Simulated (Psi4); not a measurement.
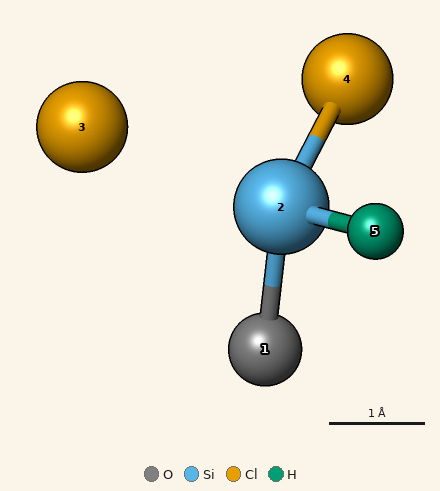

Figure 1. The input geometry (ball-and-stick view, seen at a tilt; atoms are numbered from 1 in the order of the input). Sticks are drawn by distance; a stretched bond gets none, so the picture shows separate pieces. Bond lengths as drawn: Cl–Si 2.03 Å, H–Si 1.48 Å and O–Si 1.65 Å.

# Single-point calculation of SiHCl2O

- system: SiHCl2O, multiplicity 2
- method: TPSS/cc-pV(Q+d)Z, UKS (Psi4 1.11)

A bond length was changed on purpose from its optimised value.

The program's output:
```
Psi4 1.11 release

   => Loading Basis Set <=

    Name: CC-PV(Q+D)Z
    Role: ORBITAL
    Keyword: BASIS

         ---------------------------------------------------------
                                   SCF
                              UKS Reference
                        1 Threads,   1525 MiB Core
         ---------------------------------------------------------

  ==> Geometry <==

    Molecular point group: c1
    Full point group: C1

    Geometry (in Angstrom), charge = 0, multiplicity = 2:

       Center              X                  Y                   Z               Mass
    ------------   -----------------  -----------------  -----------------  -----------------
         O            0.580291948721    -0.980736386279     1.670608021211    15.994914619570
         SI           0.572491948721    -0.301736386279     0.168408021211    27.976926534650
         CL          -0.157110051279     2.019790613721     0.223488021211    34.968852682000
         CL          -0.623908051279    -1.317836386279    -1.116291978789    34.968852682000
         H            1.997391948721    -0.414836386279    -0.210791978789     1.007825032230

  Running in c1 symmetry.

  Rotational constants: A =      0.15086  B =      0.06903  C =      0.05036 [cm^-1]
  Rotational constants: A =   4522.56948  B =   2069.46189  C =   1509.78708 [MHz]
  Nuclear repulsion =  249.191689817026685

  Charge       = 0
  Multiplicity = 2
  Electrons    = 57
  Nalpha       = 29
  Nbeta        = 28

  ==> Algorithm <==

  SCF Algorithm Type is DF.
  DIIS enabled.
  MOM disabled.
  Fractional occupation disabled.
  Guess Type is SAD.
  Energy threshold   = 1.00e-06
  Density threshold  = 1.00e-06
  Integral threshold = 1.00e-12

  ==> Primary Basis <==

  Basis Set: CC-PV(Q+D)Z
    Blend: CC-PV(Q+D)Z
    Number of shells: 79
    Number of basis functions: 277
    Number of Cartesian functions: 345
    Spherical Harmonics?: true
    Max angular momentum: 4

  ==> DFT Potential <==

   => LibXC <=

    Version 7.1.2

   => Composite Functional: TPSS <=

    TPSS Meta-GGA XC Functional

    Deriv               =              1
    GGA                 =           TRUE
    Meta                =           TRUE

    Exchange Hybrid     =          FALSE
    MP2 Hybrid          =          FALSE

   => Exchange Functionals <=

    1.0000   XC_MGGA_X_TPSS

   => Correlation Functionals <=

    1.0000   XC_MGGA_C_TPSS

   => LibXC Density Thresholds  <==

    XC_MGGA_C_TPSS:  1.00E-15
    XC_MGGA_X_TPSS:  1.00E-15

   => Molecular Quadrature <=

    Radial Scheme          =       TREUTLER
    Pruning Scheme         =           NONE
    Nuclear Scheme         =       TREUTLER

    Blocking Scheme        =         OCTREE
    BS radius alpha        =              1
    Pruning alpha          =              1
    Radial Points          =             99
    Spherical Points       =            590
    Total Points           =         278804
    Total Blocks           =           2126
    Max Points             =            256
    Max Functions          =            260
    Weights Tolerance      =       1.00E-15

   => Loading Basis Set <=

    Name: (CC-PV(Q+D)Z AUX)
    Role: JKFIT
    Keyword: DF_BASIS_SCF

  ==> Integral Setup <==

  DFHelper Memory: AOs need 0.349 GiB; user supplied 0.349 GiB.
  SCF_SUBTYPE=INCORE selected. In-core MEM_DF algorithm will be used.
  Using in-core AOs.

  ==> MemDFJK: Density-Fitted J/K Matrices <==

    J tasked:                   Yes
    K tasked:                    No
    wK tasked:                   No
    Memory [MiB]:               357
    Algorithm:                 Core
    Schwarz Cutoff:           1E-12
    Mask sparsity (%):       4.9369
    Fitting Condition:        1E-10

   => Auxiliary Basis Set <=

  Basis Set: (CC-PV(Q+D)Z AUX)
    Blend: CC-PVQZ-JKFIT
    Number of shells: 161
    Number of basis functions: 601
    Number of Cartesian functions: 781
    Spherical Harmonics?: true
    Max angular momentum: 5

  Cached 20.0% of DFT collocation blocks in 0.757 [GiB].

  Minimum eigenvalue in the overlap matrix is 1.5684720140E-04.
  Reciprocal condition number of the overlap matrix is 2.6427599667E-05.
    Using symmetric orthogonalization.

  ==> Pre-Iterations <==

  SCF Guess: Superposition of Atomic Densities via on-the-fly atomic UHF (no occupation information).

   -------------------------
    Irrep   Nso     Nmo
   -------------------------
     A        277     277
   -------------------------
    Total     277     277
   -------------------------

  ==> Iterations <==

                           Total Energy        Delta E     RMS |[F,P]|

   @DF-UKS iter SAD: -1285.47294527416284   -1.28547e+03   0.00000e+00
   @DF-UKS iter   1: -1285.38255184049717    9.03934e-02   3.70892e-03 DIIS/ADIIS
   @DF-UKS iter   2: -1276.43602389661419    8.94653e+00   9.72022e-03 DIIS/ADIIS
   @DF-UKS iter   3: -1285.79991111196000   -9.36389e+00   1.43685e-03 DIIS/ADIIS
   @DF-UKS iter   4: -1285.67294114593255    1.26970e-01   2.04373e-03 DIIS/ADIIS
   @DF-UKS iter   5: -1285.84858384460358   -1.75643e-01   1.29600e-03 DIIS/ADIIS
   @DF-UKS iter   6: -1285.89647012270484   -4.78863e-02   8.13726e-04 DIIS/ADIIS
   @DF-UKS iter   7: -1285.91548817689272   -1.90181e-02   4.83801e-04 DIIS/ADIIS
   @DF-UKS iter   8: -1285.92567226993947   -1.01841e-02   1.33658e-04 DIIS/ADIIS
   @DF-UKS iter   9: -1285.92639553859635   -7.23269e-04   4.83030e-05 DIIS
   @DF-UKS iter  10: -1285.92651097841008   -1.15440e-04   1.97236e-05 DIIS
   @DF-UKS iter  11: -1285.92654910274200   -3.81243e-05   1.40888e-05 DIIS
   @DF-UKS iter  12: -1285.92658295246792   -3.38497e-05   1.25216e-05 DIIS
   @DF-UKS iter  13: -1285.92664770248666   -6.47500e-05   1.20770e-05 DIIS
   @DF-UKS iter  14: -1285.92674397985911   -9.62774e-05   1.50427e-05 DIIS
   @DF-UKS iter  15: -1285.92676614060497   -2.21607e-05   9.27307e-06 DIIS
   @DF-UKS iter  16: -1285.92681062472252   -4.44841e-05   5.95416e-06 DIIS
   @DF-UKS iter  17: -1285.92681237822740   -1.75350e-06   2.38407e-06 DIIS
   @DF-UKS iter  18: -1285.92681383490390   -1.45668e-06   4.92771e-06 DIIS
   @DF-UKS iter  19: -1285.92681484964805   -1.01474e-06   1.98760e-06 DIIS
   @DF-UKS iter  20: -1285.92681498237698   -1.32729e-07   4.76376e-07 DIIS
  Energy and wave function converged.

  ==> Post-Iterations <==

   Electrons on quadrature grid:
      Nalpha   =   28.9999997729 ; deviation = -2.271e-07
      Nbeta    =   27.9999997022 ; deviation = -2.978e-07
      Ntotal   =   56.9999994751 ; deviation = -5.249e-07

   @Spin Contamination Metric:   3.865486709E-03
   @S^2 Expected:                7.500000000E-01
   @S^2 Observed:                7.538654867E-01
   @S   Expected:                5.000000000E-01
   @S   Observed:                5.000000000E-01

    Orbital Energies [Eh]
    ---------------------

    Alpha Occupied:

       1A   -101.062833     2A   -101.026234     3A    -65.826583
       4A    -18.977650     5A     -9.288979     6A     -9.248799
       7A     -7.067503     8A     -7.061187     9A     -7.061155
      10A     -7.029087    11A     -7.020868    12A     -7.020557
      13A     -5.230942    14A     -3.608395    15A     -3.606519
      16A     -3.605404    17A     -0.966528    18A     -0.811963
      19A     -0.743952    20A     -0.517329    21A     -0.434512
      22A     -0.403474    23A     -0.388206    24A     -0.368882
      25A     -0.340060    26A     -0.329202    27A     -0.323975
      28A     -0.288583    29A     -0.286007

    Alpha Virtual:

      30A     -0.101445    31A     -0.029297    32A     -0.020320
      33A      0.023739    34A      0.059324    35A      0.075576
      36A      0.085186    37A      0.106321    38A      0.113907
      39A      0.128743    40A      0.143564    41A      0.165243
      42A      0.197114    43A      0.211225    44A      0.228601
      45A      0.236071    46A      0.248476    47A      0.250345
      48A      0.266539    49A      0.284724    50A      0.295600
      51A      0.312892    52A      0.325016    53A      0.344454
      54A      0.386007    55A      0.397377    56A      0.398110
      57A      0.417900    58A      0.429398    59A      0.467210
      60A      0.483855    61A      0.485350    62A      0.493980
      63A      0.540200    64A      0.567303    65A      0.585358
      66A      0.602534    67A      0.608027    68A      0.653364
      69A      0.668568    70A      0.685572    71A      0.716078
      72A      0.734076    73A      0.770295    74A      0.789823
      75A      0.799433    76A      0.810780    77A      0.845679
      78A      0.872945    79A      0.884621    80A      0.955685
      81A      0.971910    82A      0.989084    83A      1.093294
      84A      1.110025    85A      1.116996    86A      1.121686
      87A      1.125060    88A      1.144781    89A      1.152106
      90A      1.167726    91A      1.176112    92A      1.184696
      93A      1.193867    94A      1.209126    95A      1.213363
      96A      1.247060    97A      1.280270    98A      1.296069
      99A      1.308985   100A      1.321529   101A      1.345550
     102A      1.368123   103A      1.384929   104A      1.397647
     105A      1.419506   106A      1.427009   107A      1.447472
     108A      1.449014   109A      1.460244   110A      1.480701
     111A      1.503877   112A      1.530518   113A      1.569728
     114A      1.586619   115A      1.609986   116A      1.618185
     117A      1.672520   118A      1.715174   119A      1.797983
     120A      1.846075   121A      1.873950   122A      1.918747
     123A      1.941964   124A      1.973559   125A      2.002273
     126A      2.022323   127A      2.046948   128A      2.064184
     129A      2.084773   130A      2.128230   131A      2.137583
     132A      2.179670   133A      2.209041   134A      2.221153
     135A      2.265116   136A      2.286327   137A      2.391276
     138A      2.402231   139A      2.455931   140A      2.458504
     141A      2.514948   142A      2.551948   143A      2.570295
     144A      2.629006   145A      2.668446   146A      2.690929
     147A      2.780072   148A      2.784157   149A      2.818059
     150A      2.925760   151A      2.998282   152A      3.053271
     153A      3.076591   154A      3.147118   155A      3.201208
     156A      3.207637   157A      3.210022   158A      3.225421
     159A      3.237681   160A      3.274687   161A      3.317684
     162A      3.337804   163A      3.364024   164A      3.380483
     165A      3.419193   166A      3.446735   167A      3.500080
     168A      3.510890   169A      3.547452   170A      3.559652
     171A      3.564323   172A      3.578792   173A      3.592883
     174A      3.601470   175A      3.608891   176A      3.608972
     177A      3.616357   178A      3.624320   179A      3.633561
     180A      3.658381   181A      3.696124   182A      3.725377
     183A      3.739115   184A      3.767499   185A      3.799275
     186A      3.812936   187A      3.842648   188A      3.872533
     189A      3.877095   190A      3.891560   191A      3.905878
     192A      3.928823   193A      3.954376   194A      3.980987
     195A      3.999258   196A      4.045766   197A      4.057492
     198A      4.101682   199A      4.141169   200A      4.171320
     201A      4.220259   202A      4.276899   203A      4.280915
     204A      4.359168   205A      4.365937   206A      4.429697
     207A      4.464812   208A      4.479046   209A      4.537954
     210A      5.411034   211A      5.467943   212A      5.581855
     213A      5.586753   214A      5.650290   215A      5.671290
     216A      5.736079   217A      5.749630   218A      5.832443
     219A      5.916449   220A      5.951176   221A      6.202363
     222A      6.291378   223A      6.335945   224A      6.372352
     225A      6.512578   226A      6.826705   227A      6.921220
     228A      6.962525   229A      7.421937   230A      7.773998
     231A      7.845576   232A      8.121863   233A      8.148887
     234A      8.308367   235A      8.347865   236A      8.829993
     237A      8.838767   238A      8.841541   239A      8.865307
     240A      8.924940   241A      8.941370   242A      8.963491
     243A      8.985217   244A      9.010542   245A      9.079268
     246A      9.113148   247A      9.312907   248A      9.426675
     249A      9.797066   250A      9.824149   251A     10.521845
     252A     10.523924   253A     10.547124   254A     10.551646
     255A     10.625800   256A     10.635967   257A     10.661577
     258A     10.664846   259A     10.702809   260A     10.730478
     261A     10.862832   262A     10.880236   263A     10.950249
     264A     11.048539   265A     11.063545   266A     11.396876
     267A     11.427731   268A     11.458331   269A     11.903895
     270A     11.915253   271A     12.185887   272A     12.203064
     273A     12.222926   274A     12.690127   275A     22.369896
     276A     23.321854   277A     40.097703

    Beta Occupied:

       1A   -101.062741     2A   -101.025898     3A    -65.826817
       4A    -18.955255     5A     -9.288900     6A     -9.248508
       7A     -7.067234     8A     -7.061166     9A     -7.061086
      10A     -7.028232    11A     -7.020594    12A     -7.020376
      13A     -5.231148    14A     -3.608698    15A     -3.606777
      16A     -3.605657    17A     -0.912822    18A     -0.810441
      19A     -0.741588    20A     -0.509116    21A     -0.409941
      22A     -0.388057    23A     -0.376952    24A     -0.335050
      25A     -0.328213    26A     -0.314819    27A     -0.287397
      28A     -0.284476

    Beta Virtual:

      29A     -0.267619    30A     -0.096656    31A     -0.025532
      32A     -0.017762    33A      0.030070    34A      0.060728
      35A      0.078907    36A      0.086326    37A      0.109194
      38A      0.115598    39A      0.137240    40A      0.145406
      41A      0.167371    42A      0.198592    43A      0.212546
      44A      0.229477    45A      0.238153    46A      0.249618
      47A      0.254001    48A      0.270501    49A      0.287796
      50A      0.296150    51A      0.315411    52A      0.326614
      53A      0.346732    54A      0.390248    55A      0.398945
      56A      0.402572    57A      0.423203    58A      0.434160
      59A      0.472959    60A      0.487297    61A      0.491058
      62A      0.505242    63A      0.541267    64A      0.573751
      65A      0.596318    66A      0.606201    67A      0.613227
      68A      0.656979    69A      0.675876    70A      0.691826
      71A      0.720964    72A      0.739270    73A      0.779252
      74A      0.792436    75A      0.806784    76A      0.818542
      77A      0.853462    78A      0.879248    79A      0.886489
      80A      0.960390    81A      0.978315    82A      0.995540
      83A      1.101628    84A      1.115164    85A      1.118468
      86A      1.126177    87A      1.130205    88A      1.148998
      89A      1.160317    90A      1.173482    91A      1.179894
      92A      1.186591    93A      1.196342    94A      1.215744
      95A      1.218726    96A      1.251666    97A      1.282040
      98A      1.296489    99A      1.310761   100A      1.324741
     101A      1.347414   102A      1.370365   103A      1.388782
     104A      1.399499   105A      1.426919   106A      1.431979
     107A      1.450982   108A      1.453870   109A      1.472622
     110A      1.487130   111A      1.507756   112A      1.535796
     113A      1.575900   114A      1.591715   115A      1.613084
     116A      1.620288   117A      1.675745   118A      1.722874
     119A      1.804883   120A      1.852625   121A      1.878645
     122A      1.925166   123A      1.948846   124A      1.977570
     125A      2.021372   126A      2.026894   127A      2.053407
     128A      2.070992   129A      2.091374   130A      2.136710
     131A      2.148159   132A      2.185449   133A      2.216134
     134A      2.226656   135A      2.271380   136A      2.293479
     137A      2.399556   138A      2.409751   139A      2.462355
     140A      2.472973   141A      2.521902   142A      2.567580
     143A      2.574332   144A      2.633340   145A      2.674840
     146A      2.695820   147A      2.787843   148A      2.798234
     149A      2.848175   150A      2.941472   151A      3.018318
     152A      3.075919   153A      3.105594   154A      3.167637
     155A      3.204400   156A      3.212540   157A      3.221701
     158A      3.233122   159A      3.239517   160A      3.288220
     161A      3.324498   162A      3.343341   163A      3.371440
     164A      3.381683   165A      3.434307   166A      3.458292
     167A      3.505542   168A      3.524240   169A      3.559525
     170A      3.562729   171A      3.576389   172A      3.584347
     173A      3.600430   174A      3.604318   175A      3.610229
     176A      3.610292   177A      3.621661   178A      3.629709
     179A      3.636287   180A      3.668542   181A      3.701031
     182A      3.732580   183A      3.754761   184A      3.776628
     185A      3.822891   186A      3.830649   187A      3.855417
     188A      3.877554   189A      3.886989   190A      3.895669
     191A      3.921417   192A      3.956058   193A      3.959784
     194A      3.994807   195A      4.010763   196A      4.060069
     197A      4.075809   198A      4.121152   199A      4.149068
     200A      4.178467   201A      4.228924   202A      4.282122
     203A      4.285576   204A      4.368262   205A      4.398992
     206A      4.454364   207A      4.470940   208A      4.497715
     209A      4.551682   210A      5.413653   211A      5.472654
     212A      5.583335   213A      5.588353   214A      5.651360
     215A      5.672712   216A      5.738598   217A      5.756340
     218A      5.835208   219A      5.925127   220A      5.959155
     221A      6.205582   222A      6.303158   223A      6.343826
     224A      6.392360   225A      6.516597   226A      6.843751
     227A      6.941282   228A      6.981130   229A      7.431397
     230A      7.779097   231A      7.850407   232A      8.129871
     233A      8.142055   234A      8.310536   235A      8.348872
     236A      8.875185   237A      8.890106   238A      8.892142
     239A      8.918786   240A      8.973236   241A      8.981250
     242A      9.019403   243A      9.031105   244A      9.061298
     245A      9.143570   246A      9.163711   247A      9.332467
     248A      9.454071   249A      9.866022   250A      9.895482
     251A     10.522410   252A     10.524338   253A     10.548027
     254A     10.553104   255A     10.627253   256A     10.637314
     257A     10.662658   258A     10.666746   259A     10.706010
     260A     10.783587   261A     10.952079   262A     10.973008
     263A     10.989469   264A     11.147539   265A     11.161348
     266A     11.473836   267A     11.505870   268A     11.530791
     269A     12.022403   270A     12.038801   271A     12.267519
     272A     12.288738   273A     12.310759   274A     12.752644
     275A     22.370796   276A     23.322124   277A     40.138423

    Final Occupation by Irrep:
              A
    DOCC [    28 ]
    SOCC [     1 ]
    NA   [    29 ]
    NB   [    28 ]

  @DF-UKS Final Energy: -1285.92681498237698

   => Energetics <=

    Nuclear Repulsion Energy =            249.1916898170266848
    One-Electron Energy =               -2272.0726598645323975
    Two-Electron Energy =                 823.3199215416661900
    DFT Exchange-Correlation Energy =     -86.3657664765374165
    Empirical Dispersion Energy =           0.0000000000000000
    VV10 Nonlocal Energy =                  0.0000000000000000
    Total Energy =                      -1285.9268149823769818

  UHF NO Occupations:
  HONO-2 :   27  A 1.9994079
  HONO-1 :   28  A 1.9992209
  HONO-0 :   29  A 1.0000000
  LUNO+0 :   30  A 0.0007791
  LUNO+1 :   31  A 0.0005921
  LUNO+2 :   32  A 0.0003104
  LUNO+3 :   33  A 0.0001715

Computation Completed

Properties will be evaluated at   0.000000,   0.000000,   0.000000 [a0]

Properties computed using the SCF density matrix

 Multipole Moments:

 ------------------------------------------------------------------------------------
     Multipole            Electronic (a.u.)      Nuclear  (a.u.)        Total (a.u.)
 ------------------------------------------------------------------------------------

 L = 1.  Multiply by 2.5417464519 to convert [e a0] to [Debye]
 Dipole X            :         -2.1938884            2.6027332            0.4088447
 Dipole Y            :          0.5066235           -1.0427793           -0.5361558
 Dipole Z            :         -1.0722711            0.6313900           -0.4408810
 Magnitude           :                                                    0.8056011

 ------------------------------------------------------------------------------------

	total time  =        237 seconds =       3.95 minutes

    Psi4 run time: 0:03:57.33
```

This output came from the following input.

Input (input.dat):
```
memory 1.6 GB

molecule geom {
  0 2
  O      0.213702    -1.105927     1.507920
  Si     0.205902    -0.426927     0.005720
  Cl    -0.523700     1.894600     0.060800
  Cl    -0.990498    -1.443027    -1.278980
  H      1.630802    -0.540027    -0.373480
  units angstrom
  symmetry c1
}

set globals {
  basis                cc-pV(Q+d)Z
  reference            uks
  puream               true
  scf_type             df
  dft_radial_points    99
  dft_spherical_points 590
  maxiter              100
}

e, wfn = energy("tpss", return_wfn=True)
```

Launched with:
```bash
psi4 -n 1 input.dat output.dat
```

Results in brief:

| quantity | value |
| --- | --- |
| outcome | converged |
| total energy | −1285.926815 hartree |
| basis functions | 277 |
| ⟨S²⟩ | 0.754 |
| dipole moment | 2.05 D |
| hardware | 1 thread of Intel Xeon @ 2.90GHz (Ice Lake), 16 GiB of memory available, shared host |
| wall time | 4 min |
| peak memory | 1.4 GiB |
